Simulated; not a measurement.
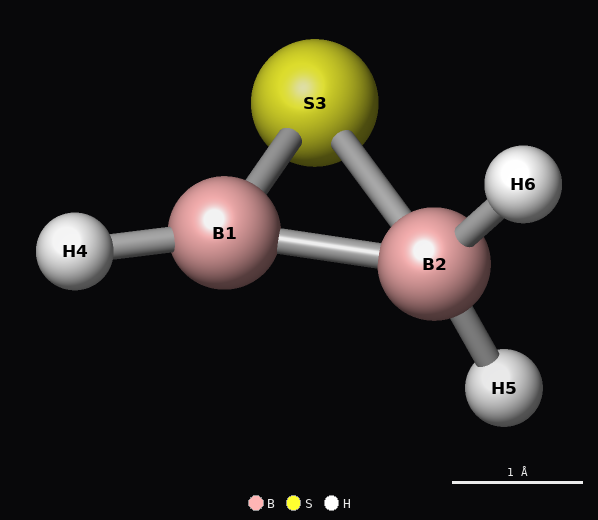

Orthographic view with a scale bar. The species has charge −1 and is a spin singlet. The computed structure is the end point of a PBE0-D4/def2-TZVPD optimisation. No frequency run is at hand to confirm it as a minimum.

Reconstruct the coordinates (Å) as seen: x to the right, y up, z towards the viewer, origin at the mean of the atomic positions.

```xyz
6
B2H3S
B   -0.94   0.03   0.07
B    0.68  -0.21   0.17
S   -0.24   1.04  -1.21
H   -2.09  -0.11   0.37
H    1.22  -1.16  -0.35
H    1.37   0.41   0.96
```

Cost: the PBE0-D4/def2-TZVPD run behind this (6 atoms in its input) took 23 s (wall time) on 2 threads of Arm Neoverse V1. The host was shared, so the time is rough. The program was a development build.
